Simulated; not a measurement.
**W2NCl2 MXene monolayer in a perpendicular field**

Aim: how the W2NCl2 MXene monolayer screens a field along its normal, and what the field does to its bands. A positive field points along +c.

Calculated with an electronic-structure code; plane-wave DFT, PBE-D3(BJ), built-in PAW.

### Step 1. The starting structure

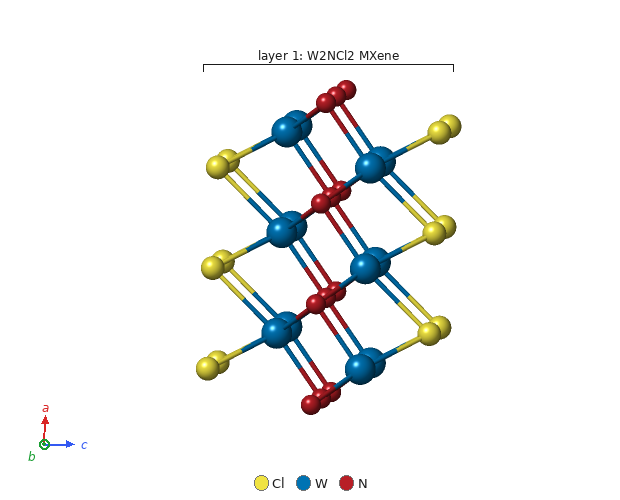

Start, viewed from the side, with the c axis across the page; chlorine yellow, tungsten blue, nitrogen red. 3×2×1 cells are drawn. Some periodic images of atoms are drawn too.

The cell holds 5 atoms: 2 Cl, 2 W and 1 N. Cell: a = 3.054 Å, b = 3.054 Å, c = 42.792 Å, α = 90.0°, β = 90.0°, γ = 120.0°. Vacuum lies along c.

### Step 2. Relaxing the slab

The starting cell is a guess, so the in-plane lattice and the atoms are relaxed first, with the slab cut off from its images along the normal.

input.yaml reads:

```yaml
crystal:
  lattice:
    - [3.053908, 0.0, 0.0]
    - [-1.526954, 2.6447619088, 0.0]
    - [0.0, 0.0, 42.7923365952]
  atoms:
    - { symbol: Cl, position: [0.3333333333, 0.6666666667, 0.4311519648] }
    - { symbol: W, position: [0.6666666667, 0.3333333333, 0.471840969], spin: 1.0 }
    - { symbol: "N", position: [0.0, 0.0, 0.5] }
    - { symbol: W, position: [0.3333333333, 0.6666666667, 0.528159031], spin: 1.0 }
    - { symbol: Cl, position: [0.6666666667, 0.3333333333, 0.5688480352] }
  periodic: [true, true, false]
magnetization:
  spin_polarized: true
kpoints:
  mp_grid: { grid: [12, 12, 1] }
hamiltonian:
  xc: pbe
  dispersion: d3bj
scf:
  occupations: { method: fermi_dirac, width: 0.05 }
  convergence: { dr2_threshold: 1.0e-09 }
relax:
  f_tol: 0.004
  max_steps: 90
  cell: {}
output:
  write_potential: true
  write_density: true
  volumetric_format: npy
```

Run with:

```bash
$ dft run input.yaml --threads 2 --pin off --max-ram 3072MiB --backend cpu --events-out ev --progress --plain --runs-dir out
```

Numbers of over 12 decimals in the logs are rounded to 6 here.

The log of the run:

```text
Warning: relax.cell: scf.convergence.dr2_threshold = 1e-9 eV is looser than the 1.97967771843e-10 eV advised for a relaxation that steers and ends on the stress (1e-10 eV for each atom of the cell: 5, times the square of relax.cell.stress_2d_tol = 0.05 N/m over 15.9 Å (the atoms' height at the walk's start and 5 Å past either face), 3.146e-2 GPa, over a crystal's default 0.05). What an SCF threshold leaves in a stress goes as its square root, and in the free energy as the threshold itself, and one threshold admits the most on a small cell: [figures from the program's tests cut] Set scf.convergence.dr2_threshold to 1.97967771843e-10 eV or tighter. [rest of the remark cut]
Engine: dft, aarch64-unknown-linux-gnu
Pseudopotentials: kind: paw
Pseudopotential: Cl, paw, valence charge 7, recommended cutoff 420 eV (normal), Cl.paw
Pseudopotential: W, paw, valence charge 14, recommended cutoff 420 eV (normal), W.paw
Pseudopotential: N, paw, valence charge 5, recommended cutoff 420 eV (normal), N.paw
Functional definition: PBE
  parameter kappa = 0.804
  parameter beta = 0.066725
  exchange = pbe_x(kappa = kappa, mu = beta*pi^2/3)
  correlation = pbe_c(beta = beta)
Crystal: 5 atoms, lattice volume = 345.628 Å³
Basis set: ecut = 420 eV, 6707 PW (Γ), exchange–correlation on 48×48×576 points (8 copies of the dense FFT grid, shifted against one another)
Bands: 30, of which v1, the nominal top of the filled ones, is band 24 counted from 1 (23 counted from 0)
Symmetry: 12 space group operations
Space group: P-3m1 (ITA 164), of the structure as read, at distance tolerance 7.0e-5 Å
Magnetic group: BNS 164.85 (UNI 1315), of the structure as read, at distance tolerance 7.0e-5 Å
k-points: 19 of 144
Non-local potential: Cl, projectors of the file, l = 0: 2, l = 1: 2, l = 2: 2
Non-local potential: W, projectors of the file, l = 0: 3, l = 1: 2, l = 2: 2, l = 3: 1
Non-local potential: N, projectors of the file, l = 0: 2, l = 1: 2, l = 2: 1
PAW form: soft (Blöchl's): semilocal exchange-correlation on the pseudo side does not see the compensation charge
PAW one-centre angular grid: Cl, 110 points (default); XC on 64 Gauss nodes
PAW one-centre angular grid: W, 590 points (default); XC on 64 Gauss nodes
PAW one-centre angular grid: N, 110 points (default); XC on 64 Gauss nodes
Initial density: superposition of atomic densities (neutral atoms: chi_scale 0, normalization atom)
Starting moments: Σ|m| = 2 μB on 2 of 5 sites
Initial wavefunctions: pseudopotential atomic-orbital guess
Functional: x = pbe(κ = 0.804, μ = 0.219515), c = pbe(β = 0.066725)
SCF iter   1: F=—  HF=-23315.392902 eV  |F-HF|=—  |Δ(HF+E_count)|=         —  Δρ=2.37e-2 (↑2.37e-2 ↓2.13e-2)  dr2=1.21e1  dr2_m=8.59e-2  M=1.053 μB ∫|m|=1.069 μB  β_m=0.30  ethr=3.10e-3  ⟨swp⟩=17.2  Hψ=9657  notcnv=0
Mixer restart at iter 1: flushing history
preconditioner: auto → LDOS  [metal: Δε(μ)=0.030 eV  Ē_g=10.393 eV  σ=0.050 eV  W_gap=0.15  n_scr=26 (ndim 8)  ℏωp=11.1 eV  f_vac=0.777  D(μ)=4.20/eV (n_scr^D=20)]
spin=Collinear: LDOS preconditioning applied to the charge; magnetization (m = ρ↑ − ρ↓) channel mixes plain (no charge-response kernel on spin).
SCF iter   2: F=—  HF=-23314.592958 eV  |F-HF|=—  |Δ(HF+E_count)|=   8.00e-1  Δρ=1.84e-2 (↑1.84e-2 ↓1.68e-2)  dr2=7.47e0  dr2_m=5.56e-2  M=0.954 μB ∫|m|=0.968 μB  β_m=0.65  ethr=3.10e-3  ⟨swp⟩=3.2  Hψ=1935  notcnv=0  defer=22
SCF iter   3: F=—  HF=-23313.541297 eV  |F-HF|=—  |Δ(HF+E_count)|=    1.05e0  Δρ=4.36e-3 (↑3.90e-3 ↓4.36e-3)  dr2=1.71e-1  dr2_m=5.44e-3  M=0.474 μB ∫|m|=0.484 μB  β_m=0.70  ethr=3.10e-3  ⟨swp⟩=5.5  Hψ=3557  notcnv=0  defer=22
SCF iter   4: F=—  HF=-23313.558388 eV  |F-HF|=—  |Δ(HF+E_count)|=         —  Δρ=2.48e-3 (↑2.48e-3 ↓2.47e-3)  dr2=1.24e-2  dr2_m=1.83e-2  M=0.185 μB ∫|m|=0.200 μB  β_m=0.70  ethr=3.64e-4  ⟨swp⟩=5.5  Hψ=3386  notcnv=0  defer=15
SCF iter   5: F=—  HF=-23313.558607 eV  |F-HF|=—  |Δ(HF+E_count)|=   2.19e-4  Δρ=1.22e-3 (↑1.11e-3 ↓1.22e-3)  dr2=7.00e-4  dr2_m=4.17e-3  M=0.105 μB ∫|m|=0.114 μB  β_m=0.85  ethr=2.63e-5  ⟨swp⟩=3.5  Hψ=2656  notcnv=0  defer=15
SCF iter   6: F=—  HF=-23313.559242 eV  |F-HF|=—  |Δ(HF+E_count)|=   6.35e-4  Δρ=2.23e-4 (↑2.23e-4 ↓2.19e-4)  dr2=5.26e-5  dr2_m=1.42e-4  M=0.026 μB ∫|m|=0.029 μB  β_m=0.88  ethr=1.49e-6  ⟨swp⟩=3.7  Hψ=3024  notcnv=0  defer=15
SCF iter   7: F=—  HF=-23313.559345 eV  |F-HF|=—  |Δ(HF+E_count)|=   1.02e-4  Δρ=6.80e-5 (↑6.80e-5 ↓6.76e-5)  dr2=3.35e-5  dr2_m=1.13e-5  M=0.008 μB ∫|m|=0.009 μB  β_m=0.82  ethr=1.12e-7  ⟨swp⟩=4.1  Hψ=3075  notcnv=0  defer=15
SCF iter   8: F=—  HF=-23313.559347 eV  |F-HF|=—  |Δ(HF+E_count)|=   2.37e-6  Δρ=2.29e-5 (↑2.29e-5 ↓1.74e-5)  dr2=3.24e-6  dr2_m=8.08e-7  M=0.002 μB ∫|m|=0.002 μB  β_m=0.81  ethr=7.13e-8  ⟨swp⟩=3.1  Hψ=2465  notcnv=0  defer=15
SCF iter   9: F=—  HF=-23313.559349 eV  |F-HF|=—  |Δ(HF+E_count)|=   2.29e-6  Δρ=8.73e-6 (↑5.04e-6 ↓8.73e-6)  dr2=6.47e-7  dr2_m=4.99e-8  M=0.000 μB ∫|m|=0.000 μB  β_m=0.80  ethr=6.89e-9  ⟨swp⟩=3.4  Hψ=2769  notcnv=0  defer=15
SCF iter  10: F=—  HF=-23313.559349 eV  |F-HF|=—  |Δ(HF+E_count)|=   1.43e-7  Δρ=2.21e-6 (↑2.21e-6 ↓1.74e-6)  dr2=1.59e-8  dr2_m=9.24e-9  M=0.000 μB ∫|m|=0.000 μB  β_m=0.79  ethr=1.38e-9  ⟨swp⟩=3.7  Hψ=2829  notcnv=0  defer=15
SCF iter  11: F=—  HF=-23313.559349 eV  |F-HF|=—  |Δ(HF+E_count)|=   6.56e-8  Δρ=7.56e-7 (↑7.56e-7 ↓6.32e-7)  dr2=3.80e-10  dr2_m=1.45e-9  M=0.000 μB ∫|m|=0.000 μB  β_m=0.90  ethr=3.38e-11  ⟨swp⟩=3.7  Hψ=2883  notcnv=0  defer=15
SCF iter  12: F=—  HF=-23313.559349 eV  |F-HF|=—  |Δ(HF+E_count)|=   1.14e-8  Δρ=1.68e-7 (↑1.31e-7 ↓1.68e-7)  dr2=1.62e-11  dr2_m=6.73e-11  M=0.000 μB ∫|m|=0.000 μB  β_m=0.95  ethr=1.00e-12  ⟨swp⟩=4.4  Hψ=3400  notcnv=0  defer=15
SCF iter  13: F=-23313.559349 eV  HF=-23313.559349 eV  |F-HF|=2.44e-10  |Δ(HF+E_count)|=  4.73e-10  Δρ=2.18e-8 (↑2.18e-8 ↓1.84e-8)  dr2=8.42e-13  dr2_m=1.02e-12  M=0.000 μB ∫|m|=0.000 μB  ethr=1.00e-12  ⟨swp⟩=9.8  Hψ=9302  notcnv=0
WARN: the starting moments were not kept: the SCF closed with an absolute magnetisation of 1.0e-6 μB, where they sum to 2 μB in size (2 sites). That is at most 0.1 of that sum. Measured as dr2_m measures the in/out step, that magnetisation stands 2.2e-13 eV from none, at or under the dr2_threshold of 1.0e-9 eV: it is no larger than a step whose dr2_m would equal this threshold. The system may hold no moment; this SCF [...]
SCF 1 converged in 13 iterations: F = -23313.559349 eV  dr2 = 8.42e-13
  greatest PAW one-centre occupation: 0.999 electrons in one spin orbital (limit 2), on the W atom at site 3 (counted from 0), in its partial waves of l = 0
[...]
relax step   6: F+E_penalty+E_count = -23314.26617429 eV  Δ(F+E_penalty+E_count) = -7.524e-4 eV  max|allowed force component| = 1.983e-3 eV/Å  Δτ_max = 0.0056 Å  P = +0.009 N/m  Ω = 316.728 Å³  energy of the carried Pulay correction = +6.447e-3 eV  fix = [c, alpha, beta]  reactions: c +0.000 N/m  (7 SCF iters, accepted)
[...]
relax step   7: F+E_penalty+E_count = -23314.26214932 eV  Δ(F+E_penalty+E_count) = +4.025e-3 eV  max|allowed force component| = 2.242e-3 eV/Å  Δτ_max = 0.0000 Å  P = -0.089 N/m  Ω = 316.728 Å³  fix = [c, alpha, beta]  reactions: c -0.000 N/m  stress off target by 8.87e-2 N/m on what of the cell is left free  SCF on the basis re-selected at this cell (its energy is not comparable with the rows above)  (6 SCF iters)
[...]
relax step   8: F+E_penalty+E_count = -23314.26219483 eV  Δ(F+E_penalty+E_count) = -4.551e-5 eV  max|allowed force component| = 9.466e-4 eV/Å  Δτ_max = 0.0007 Å  P = +0.008 N/m  Ω = 316.575 Å³  energy of the carried Pulay correction = +3.438e-5 eV  fix = [c, alpha, beta]  reactions: c +0.000 N/m  (6 SCF iters, accepted)
iter 1 solved again at ethr=1.42e-7 eV; its pass at ethr=3.10e-3 eV (dr2=6.66e-5 eV) is discarded
SCF iter   1: F=—  HF=-23314.261984 eV  |F-HF|=—  |Δ(HF+E_count)|=         —  Δρ=6.68e-7 (↑6.35e-7 ↓6.68e-7)  dr2=2.01e-9  dr2_m=1.09e-11  M=0.000 μB ∫|m|=0.000 μB  β_m=0.65  ethr=1.42e-7  ⟨swp⟩=7.6  Hψ=15847  notcnv=0
eigensolver tolerance schedule: the retry pair's looser diagonalisation over-reported the residual by 33139.69 of it (diagonalisation noise at an unbounded share of the residual, at the tolerance the schedule requests for it); recorded, not acted on — ethr = c·dr2/N_el stays at c = 1.0e-1
preconditioner: auto → LDOS  [metal: Δε(μ)=0.065 eV  Ē_g=9.572 eV  σ=0.050 eV  W_gap=0.29  n_scr=24 (ndim 8)  ℏωp=11.6 eV  f_vac=0.762  D(μ)=2.24/eV (n_scr^D=14)]
spin=Collinear: LDOS preconditioning applied to the charge; magnetization (m = ρ↑ − ρ↓) channel mixes plain (no charge-response kernel on spin).
SCF iter   2: F=—  HF=-23314.262155 eV  |F-HF|=—  |Δ(HF+E_count)|=   1.71e-4  Δρ=3.75e-7 (↑3.75e-7 ↓3.59e-7)  dr2=1.31e-9  dr2_m=2.66e-12  M=0.000 μB ∫|m|=0.000 μB  β_m=0.37  ethr=4.28e-12  ⟨swp⟩=8.3  Hψ=6234  notcnv=0
SCF iter   3: F=—  HF=-23314.262155 eV  |F-HF|=—  |Δ(HF+E_count)|=   3.15e-9  Δρ=2.34e-7 (↑2.34e-7 ↓2.24e-7)  dr2=2.80e-10  dr2_m=2.51e-12  M=0.000 μB ∫|m|=0.000 μB  β_m=0.69  ethr=2.78e-12  ⟨swp⟩=2.7  Hψ=1671  notcnv=0
SCF iter   4: F=-23314.262155 eV  HF=-23314.262155 eV  |F-HF|=4.40e-10  |Δ(HF+E_count)|=  6.22e-10  Δρ=1.08e-7 (↑1.02e-7 ↓1.08e-7)  dr2=9.03e-11  dr2_m=1.66e-13  M=0.000 μB ∫|m|=0.000 μB  ethr=1.00e-12  ⟨swp⟩=14.4  Hψ=10965  notcnv=0
the starting moments were not kept: the SCF closed with an absolute magnetisation of 9.1e-7 μB, where they sum to 2 μB in size (2 sites). That is at most 0.1 of that sum. Measured as dr2_m measures the in/out step, that magnetisation stands 7.3e-14 eV from none, at or under the dr2_threshold of 1.0e-9 eV: it is no larger than a step whose dr2_m would equal this threshold.
SCF 9 converged in 4 iterations: F = -23314.262155 eV  dr2 = 9.03e-11
relax step   9: F+E_penalty+E_count = -23314.26215464 eV  Δ(F+E_penalty+E_count) = +4.020e-5 eV  max|allowed force component| = 9.501e-4 eV/Å  Δτ_max = 0.0000 Å  P = +0.007 N/m  Ω = 316.575 Å³  fix = [c, alpha, beta]  reactions: c +0.000 N/m  stress off target by 7.39e-3 N/m on what of the cell is left free  SCF on the basis re-selected at this cell (its energy is not comparable with the rows above)  (4 SCF iters)
basis re-selected at this cell: Δ(F+E_penalty+E_count) = +4.020e-5 eV, ΔP = -0.000 N/m vs the last step (what re-selecting the basis moved, of the pressure what is left beyond the Pulay correction that the steps carried, after the strain that the cell walked since its last selection, with what the two solves' SCF thresholds leave and, on support functions, any second-order correction that the steps lacked; it is no m [...]
WARN: The input density's exchange-correlation potential varies sharply where the density is thin. Do not read a vacuum level from v_tot or v_xc, or from such a field of the output density. On a cell that repeats whose density bears no net charge and no dipole along the vacuum's axis use v_es (v_loc + v_h of the components); under efield.dipole_correction with no amplitude use v_es + v_field, which holds any external [...]
SCF converged after 4 iterations
Magnetization: 0.0000 μB (23.5000 up, 23.5000 down)
Absolute magnetization: 0.0000 μB (∫|ρ↑−ρ↓|, with the PAW one-centre terms)
Spin contamination: 0.0000 ħ² per cell (⟨S²⟩ above its minimum at these occupations)
Per-site moments (μB) at R_I (Å): [(-1.4641440414023338e-8, 1.038866), (1.934836456100557e-7, 0.912500), (-4.86903106520425e-8, 0.912500), (1.9348364563177808e-7, 0.912500), (-1.4641440435923526e-8, 1.038866)]
Free energy (F): -23314.262155 eV
Harris-Foulkes:  -23314.262155 eV  (|F-HF|=4.40e-10)
Internal energy: -23314.243758 eV  (E = F + TS)
E sigma→0 (E₀):  -23314.252956 eV
Entropy (-TS):   -0.018397 eV (-3.679 meV/atom)
Fermi energy:    -3.883229 eV
--- Per-component energies (eV) ---
  E_band       = -1185.029661
  E_kinetic    = 1361.833920
  E_local      = -223551.957381  (includes V_loc(G=0)·N_el)
  E_nonlocal   = 104.980469
  E_hartree    = 110981.767800
  E_xc         = -809.441316
  E_vxc        = -800.048986  (∫ρ·V_xc dr)
  E_paw        = -18571.060154  (= ΣΔE_a)
  E_vpaw       = -263.373835  (= ΣTr[D̂ρ^β])
  E_aug_tail   = 0.000165  (compensation charges beyond the density's cutoff)
  E_ewald      = 107171.362049
  E_disp       = -1.729309  (pairwise vdW)
  E_smearing   = -0.018397  (= −TS)
  E_closure    = 0.000000  (closes the sum)
  Σ components = -23314.262155   (vs F -23314.262155, Δ=0.00e0)
--- Forces (eV/Å), atoms counted from 1 ---
  atom   1  Cl     0.00000000    -0.00000000    -0.00095014
  atom   2  W     -0.00000000     0.00000000    -0.00033866
  atom   3  N      0.00000000    -0.00000000     0.00000000
  atom   4  W     -0.00000000    -0.00000000     0.00033866
  atom   5  Cl    -0.00000000     0.00000000     0.00095014
  max |Σ_I F_I| component: 2.78e-17 eV/Å
--- 2D stress c σ (N/m, compression-positive) ---
        0.007386       0.000000       0.000000
        0.000000       0.007386       0.000000
        0.000000       0.000000       0.000000
  P = ½ c Tr σ = 0.0074 N/m
--- Band table (eV; the first three rows and the last of 38) ---
  k-point 0 ↑: bands = [... 20 lower, -6.3299, -5.0583, -5.0583, -5.0186, -3.9868, -3.9868, -3.1270, -3.1270, ... 2 higher]
  k-point 1 ↑: bands = [... 20 lower, -6.5881, -5.4215, -4.9075, -4.7922, -4.1115, -3.8229, -3.0375, -3.0007, ... 2 higher]
  k-point 2 ↑: bands = [... 20 lower, -7.0127, -6.0374, -4.6829, -4.4613, -4.4469, -3.4669, -2.8118, -2.4178, ... 2 higher]
  k-point 18 ↓: bands = [... 20 lower, -5.2342, -4.6195, -4.3588, -4.3588, -2.5616, -2.5616, -1.5902, -1.0726, ... 2 higher]
  the weakly bound empty levels are not read free of the cell's end (no_gap_told)
--- Relaxed structure (7 steps of the walk, 7 accepted, 2 SCFs on fresh bases) ---
  F+E_penalty+E_count = -23314.26215464 eV   max|allowed force component| = 9.501e-4 eV/Å   (the final SCF, on the basis selected at the relaxed cell)
  cell:  # Å, volume = 316.5748 Å³
    - [2.922738, 0.0, 0]
    - [-1.461369, 2.531165, 0]
    - [0, 0, 42.7923365952]
  atoms:
    - { symbol: Cl, position: [0.333333, 0.666667, 0.422885] }
    - { symbol: W, position: [0.666667, 0.333333, 0.466574] }
    - { symbol: N, position: [0, 0, 0.5] }
    - { symbol: W, position: [0.333333, 0.666667, 0.533426] }
    - { symbol: Cl, position: [0.666667, 0.333333, 0.577115] }
```

It took 2.7 min on 2 threads of Arm Neoverse V1, shared host; peak memory 0.8 GiB; 5.4 min of CPU time.

Relaxation path:

```
step  energy less that of the first step (eV)  largest force component (eV/Å)  volume (Å³)
   1                                   0.0000                          1.1698       345.63
   2                                  -0.4766                          0.6025       337.33
   3                                  -0.6915                          0.1770       311.59
   4                                  -0.7026                          0.1516       318.96
   5                                  -0.7061                          0.1262       316.63
   6                                  -0.7068                          0.0020       316.73
  7*                                  -0.7028                          0.0022       316.73
   8                                  -0.7028                          0.0009       316.57
  9*                                  -0.7028                          0.0009       316.57
```

Relaxation steps marked * repeat the geometry before them on a plane-wave basis chosen anew for their cell, so energy and pressure can jump there.

Forces are held to the 12 operations that the run works with; a distortion that breaks them can't arise in this run.

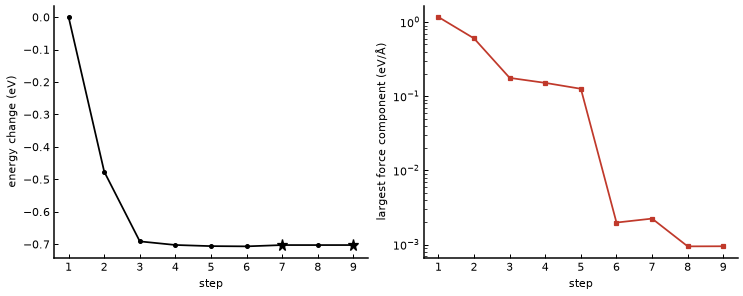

Energy and largest force along the relaxation. Stars mark steps on a basis chosen anew.

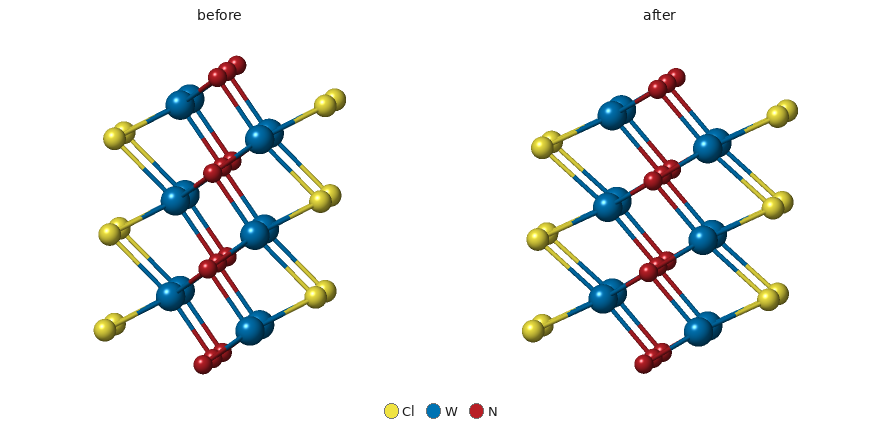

The structure before and after the relaxation, drawn at the same scale.

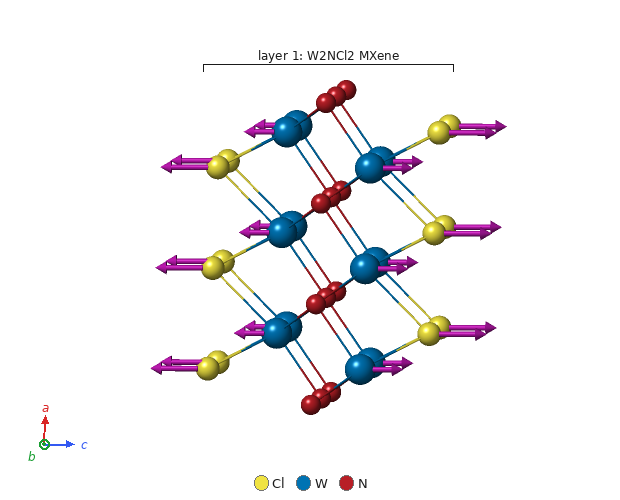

Displacements in the relaxation, exaggerated, measured against the changing cell; the longest in the cell stands for 0.35 Å. 3×2×1 cells are drawn. Some periodic images of atoms are drawn too.

| cell as run | before | after | change |
| --- | --- | --- | --- |
| a (Å) | 3.054 | 2.923 | -4.3 % |
| b (Å) | 3.054 | 2.923 | -4.3 % |

The atoms that moved most (Å, along periodic axes as changes of fractional coordinates times the final cell, across vacuum about the mean position):

```
atom     dx     dy      dz  length
 Cl1  0.000  0.000  -0.354   0.354
 Cl5  0.000  0.000   0.354   0.354
  W2  0.000  0.000  -0.225   0.225
  W4  0.000  0.000   0.225   0.225
```

Final coordinates:

```xyz
5
Lattice="2.9227 0.0000 0.0000 -1.4614 2.5312 0.0000 0.0000 0.0000 42.7923" Properties=species:S:1:pos:R:3
Cl    0.0000    1.6874   18.0962
W     1.4614    0.8437   19.9658
N     0.0000    0.0000   21.3962
W     0.0000    1.6874   22.8266
Cl    1.4614    0.8437   24.6961
```

Numbers from this step:

- energy at zero smearing: -23314.2530 eV

The lattice constant a goes from 3.054 to 2.923 Å.

[end of part 1 of 2]

[Logs are printed without paths, hosts, clocks, repeated set-up lines and the standing remarks that a program may print on its own settings, such as how far it seeks lower states.]

[Hosts, paths, dates, database ids (printed as entryN), source tags and the programs' standing remarks are cut or masked in the printed files.]

[Maps of the electrostatic potential energy from the program leave out the sawtooth potential of an applied field or a dipole correction, so their vacuum need not be flat; planar profiles and work functions include it.]
